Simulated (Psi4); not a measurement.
## Property calculation, with input and output: C2H5Al

C2H5Al, SMILES C=[CH][AlH2], computed with HF/cc-pVTZ, RHF (Psi4 1.11).

The geometry comes from this level: PBE0-D4/def2-TZVP.

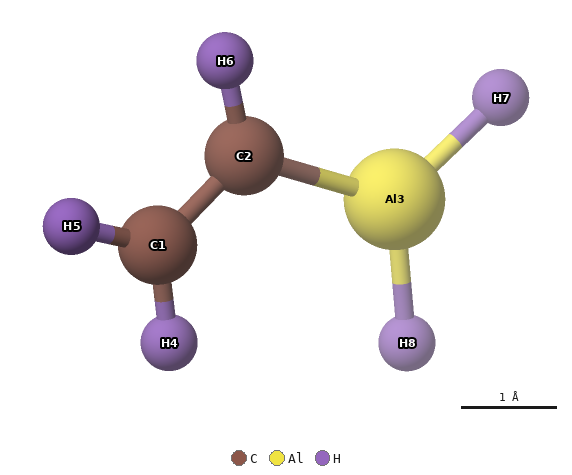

Figure 1. The structure (ball-and-stick view, seen at a tilt; atoms are numbered from 1 in the order of the input). Sticks mark near contacts. Bond lengths as drawn: Al–C 1.94 Å, Al–H 1.59 Å, C–C 1.34 Å and C–H 1.09 Å.

Input (job.inp):
```
memory 1600 MB

molecule molecule1 {
  C     -1.029900     0.829200    -0.357000
  C      0.199000     0.651000     0.138100
  Al     0.930800    -1.139300     0.262000
  H     -1.636900    -0.008600    -0.695500
  H     -1.495000     1.809300    -0.451900
  H      0.735600     1.546100     0.452700
  H      2.384000    -1.417900     0.837700
  H      0.004400    -2.327000    -0.241900
  units angstrom
  symmetry c1
}

set puream true
set scf_type df

e, wfn = energy("hf/cc-pVTZ", return_wfn=True)
oeprop(wfn, "DIPOLE", "QUADRUPOLE", "MULLIKEN_CHARGES", "LOWDIN_CHARGES", title="HF")
print_variables()
```

Command:
```bash
psi4 job.inp job.out -n 1
```

The program's output:
```
Psi4 1.11 release

   => Loading Basis Set <=

    Name: CC-PVTZ
    Role: ORBITAL
    Keyword: BASIS

         ---------------------------------------------------------
                                   SCF
                              RHF Reference
                        1 Threads,   1525 MiB Core
         ---------------------------------------------------------

  ==> Geometry <==

    Molecular point group: c1
    Full point group: C1

    Geometry (in Angstrom), charge = 0, multiplicity = 1:

       Center              X                  Y                   Z               Mass
    ------------   -----------------  -----------------  -----------------  -----------------
         C           -1.300079845234     1.068020483569    -0.434519417176    12.000000000000
         C           -0.071179845234     0.889820483569     0.060580582824    12.000000000000
         AL           0.660620154766    -0.900479516431     0.184480582824    26.981538530000
         H           -1.907079845234     0.230220483569    -0.773019417176     1.007825032230
         H           -1.765179845234     2.048120483569    -0.529419417176     1.007825032230
         H            0.465420154766     1.784920483569     0.375180582824     1.007825032230
         H            2.113820154766    -1.179079516431     0.760180582824     1.007825032230
         H           -0.265779845234    -2.088179516431    -0.319419417176     1.007825032230

  Running in c1 symmetry.

  Rotational constants: A =      1.26349  B =      0.17997  C =      0.15753 [cm^-1]
  Rotational constants: A =  37878.53679  B =   5395.31568  C =   4722.63732 [MHz]
  Nuclear repulsion =   84.079719549850168

  Charge       = 0
  Multiplicity = 1
  Electrons    = 30
  Nalpha       = 15
  Nbeta        = 15

  ==> Algorithm <==

  SCF Algorithm Type is DF.
  DIIS enabled.
  MOM disabled.
  Fractional occupation disabled.
  Guess Type is SAD.
  Energy threshold   = 1.00e-06
  Density threshold  = 1.00e-06
  Integral threshold = 1.00e-12

  ==> Primary Basis <==

  Basis Set: CC-PVTZ
    Blend: CC-PVTZ
    Number of shells: 62
    Number of basis functions: 164
    Number of Cartesian functions: 184
    Spherical Harmonics?: true
    Max angular momentum: 3

   => Loading Basis Set <=

    Name: (CC-PVTZ AUX)
    Role: JKFIT
    Keyword: DF_BASIS_SCF

  ==> Integral Setup <==

  DFHelper Memory: AOs need 0.091 GiB; user supplied 1.118 GiB.
  SCF_SUBTYPE=INCORE selected. In-core MEM_DF algorithm will be used.
  Using in-core AOs.

  ==> MemDFJK: Density-Fitted J/K Matrices <==

    J tasked:                   Yes
    K tasked:                   Yes
    wK tasked:                   No
    Memory [MiB]:              1144
    Algorithm:                 Core
    Schwarz Cutoff:           1E-12
    Mask sparsity (%):       2.8108
    Fitting Condition:        1E-10

   => Auxiliary Basis Set <=

  Basis Set: (CC-PVTZ AUX)
    Blend: CC-PVTZ-JKFIT
    Number of shells: 137
    Number of basis functions: 429
    Number of Cartesian functions: 512
    Spherical Harmonics?: true
    Max angular momentum: 4

  Minimum eigenvalue in the overlap matrix is 4.9999677345E-04.
  Reciprocal condition number of the overlap matrix is 7.3711288126E-05.
    Using symmetric orthogonalization.

  ==> Pre-Iterations <==

  SCF Guess: Superposition of Atomic Densities via on-the-fly atomic UHF (no occupation information).

   -------------------------
    Irrep   Nso     Nmo
   -------------------------
     A        164     164
   -------------------------
    Total     164     164
   -------------------------

  ==> Iterations <==

                           Total Energy        Delta E     RMS |[F,P]|

   @DF-RHF iter SAD:  -319.56334409329457   -3.19563e+02   0.00000e+00
   @DF-RHF iter   1:  -320.47733610596822   -9.13992e-01   2.34155e-03 ADIIS/DIIS
   @DF-RHF iter   2:  -320.54647562904250   -6.91395e-02   1.07081e-03 ADIIS/DIIS
   @DF-RHF iter   3:  -320.56269167625385   -1.62160e-02   1.72473e-04 ADIIS/DIIS
   @DF-RHF iter   4:  -320.56344470597776   -7.53030e-04   4.83934e-05 DIIS
   @DF-RHF iter   5:  -320.56348449249640   -3.97865e-05   1.21470e-05 DIIS
   @DF-RHF iter   6:  -320.56348770219518   -3.20970e-06   2.66168e-06 DIIS
   @DF-RHF iter   7:  -320.56348791238099   -2.10186e-07   5.35718e-07 DIIS
  Energy and wave function converged.

  ==> Post-Iterations <==

    Orbital Energies [Eh]
    ---------------------

    Doubly Occupied:

       1A    -58.461907     2A    -11.242765     3A    -11.207875
       4A     -4.878435     5A     -3.193437     6A     -3.191049
       7A     -3.190871     8A     -1.026753     9A     -0.771133
      10A     -0.633362    11A     -0.573594    12A     -0.524135
      13A     -0.424379    14A     -0.414704    15A     -0.380591

    Virtual:

      16A      0.044336    17A      0.125706    18A      0.144407
      19A      0.148437    20A      0.155137    21A      0.172609
      22A      0.212854    23A      0.233349    24A      0.260780
      25A      0.267111    26A      0.284645    27A      0.293061
      28A      0.313722    29A      0.349755    30A      0.366606
      31A      0.389687    32A      0.409106    33A      0.467930
      34A      0.488089    35A      0.523866    36A      0.565736
      37A      0.575960    38A      0.592779    39A      0.618481
      40A      0.643876    41A      0.652025    42A      0.675705
      43A      0.691638    44A      0.718462    45A      0.737268
      46A      0.800210    47A      0.813002    48A      0.834584
      49A      0.864350    50A      0.884240    51A      0.900299
      52A      0.928074    53A      0.951567    54A      0.966107
      55A      0.980747    56A      1.005092    57A      1.016557
      58A      1.076182    59A      1.111370    60A      1.139304
      61A      1.181864    62A      1.210719    63A      1.212824
      64A      1.222285    65A      1.253595    66A      1.262162
      67A      1.313488    68A      1.336976    69A      1.364475
      70A      1.369775    71A      1.414611    72A      1.478360
      73A      1.497724    74A      1.517332    75A      1.565092
      76A      1.612291    77A      1.642043    78A      1.680295
      79A      1.735487    80A      1.743437    81A      1.792717
      82A      1.846898    83A      2.115292    84A      2.363469
      85A      2.402399    86A      2.420070    87A      2.445805
      88A      2.510375    89A      2.590774    90A      2.620513
      91A      2.739726    92A      2.786096    93A      2.808204
      94A      2.915411    95A      2.926314    96A      2.976228
      97A      3.081301    98A      3.106753    99A      3.131104
     100A      3.173233   101A      3.180672   102A      3.185184
     103A      3.246069   104A      3.248613   105A      3.254125
     106A      3.297576   107A      3.360080   108A      3.404701
     109A      3.446906   110A      3.461729   111A      3.523676
     112A      3.551653   113A      3.553991   114A      3.588106
     115A      3.616333   116A      3.650888   117A      3.653748
     118A      3.702432   119A      3.741978   120A      3.749972
     121A      3.781296   122A      3.787381   123A      3.819912
     124A      3.850073   125A      3.909704   126A      3.937155
     127A      4.019485   128A      4.033924   129A      4.040266
     130A      4.104823   131A      4.128846   132A      4.135522
     133A      4.160931   134A      4.202728   135A      4.227487
     136A      4.259971   137A      4.291486   138A      4.294219
     139A      4.336151   140A      4.339555   141A      4.373440
     142A      4.485744   143A      4.501232   144A      4.569802
     145A      4.656284   146A      4.765609   147A      4.817291
     148A      4.846618   149A      4.903700   150A      4.972839
     151A      4.990008   152A      5.109332   153A      5.224150
     154A      5.284505   155A      5.301429   156A      5.375834
     157A      5.402729   158A      5.544984   159A      5.781612
     160A      6.132490   161A      6.241232   162A      6.418713
     163A     10.948909   164A     14.352331

    Final Occupation by Irrep:
              A
    DOCC [    15 ]
    NA   [    15 ]
    NB   [    15 ]

  @DF-RHF Final Energy:  -320.56348791238099

   => Energetics <=

    Nuclear Repulsion Energy =             84.0797195498501679
    One-Electron Energy =                -609.0565558645539568
    Two-Electron Energy =                 204.4133484023227822
    Total Energy =                       -320.5634879123809924

Computation Completed

Properties will be evaluated at   0.000000,   0.000000,   0.000000 [a0]

Properties computed using the SCF density matrix

 Multipole Moments:

 ------------------------------------------------------------------------------------
     Multipole            Electronic (a.u.)      Nuclear  (a.u.)        Total (a.u.)
 ------------------------------------------------------------------------------------

 L = 1.  Multiply by 2.5417464519 to convert [e a0] to [Debye]
 Dipole X            :          1.7228231           -1.8865048           -0.1636817
 Dipole Y            :         -1.2815506            1.5813502            0.2997996
 Dipole Z            :          0.5887988           -0.6271671           -0.0383683
 Magnitude           :                                                    0.3437203

 ------------------------------------------------------------------------------------

	total time  =          4 seconds =       0.07 minutes

Properties will be evaluated at   0.000000,   0.000000,   0.000000 [a0]

Properties computed using the HF density matrix

 Multipole Moments:

 ------------------------------------------------------------------------------------
     Multipole            Electronic (a.u.)      Nuclear  (a.u.)        Total (a.u.)
 ------------------------------------------------------------------------------------

 L = 1.  Multiply by 2.5417464519 to convert [e a0] to [Debye]
 Dipole X            :          1.7228231           -1.8865048           -0.1636817
 Dipole Y            :         -1.2815506            1.5813502            0.2997996
 Dipole Z            :          0.5887988           -0.6271671           -0.0383683
 Magnitude           :                                                    0.3437203

 L = 2.  Multiply by 1.3450342976 to convert [e a0^2] to [Debye ang]
 Quadrupole XX       :       -118.9166769           97.6807498          -21.2359271
 Quadrupole XY       :         77.0949341          -77.1544517           -0.0595176
 Quadrupole XZ       :        -33.8282296           32.9360906           -0.8921390
 Quadrupole YY       :       -147.7964617          126.1313506          -21.6651111
 Quadrupole YZ       :         19.1544071          -19.4355632           -0.2811561
 Quadrupole ZZ       :        -31.2576797           11.7695176          -19.4881621
 Traceless XX        :        -19.5930708           19.1535438           -0.4395270
 Traceless YY        :        -48.4728556           47.6041446           -0.8687110
 Traceless ZZ        :         68.0659264          -66.7576884            1.3082380

 ------------------------------------------------------------------------------------
  Mulliken Charges: (a.u.)
   Center  Symbol    Alpha    Beta     Spin     Total
       1     C     3.13560  3.13560  0.00000 -0.27120
       2     C     3.13457  3.13457  0.00000 -0.26914
       3    AL     6.30804  6.30804  0.00000  0.38392
       4     H     0.42810  0.42810  0.00000  0.14379
       5     H     0.42899  0.42899  0.00000  0.14202
       6     H     0.42980  0.42980  0.00000  0.14039
       7     H     0.56542  0.56542  0.00000 -0.13085
       8     H     0.56946  0.56946  0.00000 -0.13892

   Total alpha = 15.00000, Total beta = 15.00000, Total charge =  0.00000

  Lowdin Charges: (a.u.)
   Center  Symbol    Alpha    Beta     Spin     Total
       1     C     2.94292  2.94292  0.00000  0.11417
       2     C     3.02530  3.02530  0.00000 -0.05059
       3    AL     6.33007  6.33007  0.00000  0.33986
       4     H     0.51417  0.51417  0.00000 -0.02834
       5     H     0.51920  0.51920  0.00000 -0.03840
       6     H     0.51796  0.51796  0.00000 -0.03591
       7     H     0.57620  0.57620  0.00000 -0.15240
       8     H     0.57419  0.57419  0.00000 -0.14838

  Total alpha = 15.00000, Total beta = 15.00000, Total charge = -0.00000

  Variable Map:
  ----------------------------------------------------------------------------
  "CURRENT ENERGY"           =>    -320.563487912381
  "CURRENT REFERENCE ENERGY" =>    -320.563487912381
  "DD SOLVATION ENERGY"      =>       0.000000000000
  "HF KINETIC ENERGY"        =>     320.482965582127
  "HF POTENTIAL ENERGY"      =>    -641.046453494508
  "HF TOTAL ENERGY"          =>    -320.563487912381
  "HF VIRIAL RATIO"          =>       2.000251253074
  "NUCLEAR REPULSION ENERGY" =>      84.079719549850
  "ONE-ELECTRON ENERGY"      =>    -609.056555864554
  "PCM POLARIZATION ENERGY"  =>       0.000000000000
  "PE ENERGY"                =>       0.000000000000
  "SCF ITERATION ENERGY"     =>    -320.563487912381
  "SCF ITERATIONS"           =>       7.000000000000
  "SCF TOTAL ENERGY"         =>    -320.563487912381
  "TWO-ELECTRON ENERGY"      =>     204.413348402323

  Array Variable Map:
  ----------------------------------------------------------------------------
  "CURRENT DIPOLE"           =>      -0.163681676073 ... -0.038368265067 1 by 3
  "HF DIPOLE"                =>      -0.163681676073 ... -0.038368265067 1 by 3
  "HF QUADRUPOLE"            =>     -21.235927144927 ... -19.488162141382 1 by 6
  "SCF DIPOLE"               =>      -0.163681676073 ... -0.038368265067 1 by 3
  "SCF TOTAL ENERGIES"       =>    -319.563344093295 ... -320.563487912381 1 by 8

    Psi4 run time: 0:00:04.10
```

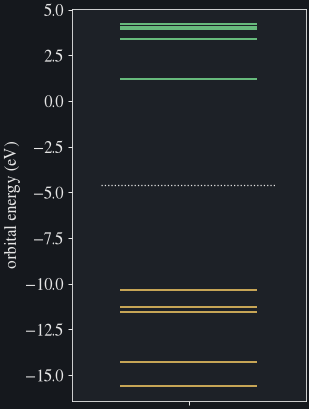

Figure 2. Orbital energies near the frontier; the dotted line parts filled from empty levels, and levels within 0.02 eV of each other stand side by side. Highest filled −10.36 eV, lowest empty 1.21 eV, 11.57 eV apart.

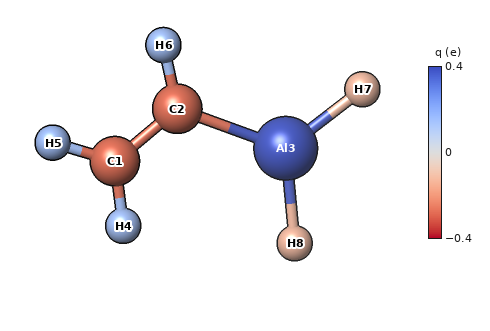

Figure 3. Mulliken charges, as the colour of each atom (ball-and-stick view, seen at a tilt; atoms are numbered from 1 in the order of the input). By element: C −0.27, Al +0.38 and H −0.14 to +0.14 e.

Summary:

| quantity | value |
| --- | --- |
| outcome | converged |
| total energy | −320.563488 hartree |
| basis functions | 164 |
| HOMO | −10.36 eV |
| LUMO | 1.21 eV |
| dipole moment | 0.87 D |
| hardware | 1 thread of Intel Xeon @ 2.50GHz (Skylake/Cascade Lake), 189 GiB of memory available, shared host |
| wall time | 6.6 s |
| peak memory | 0.36 GiB |
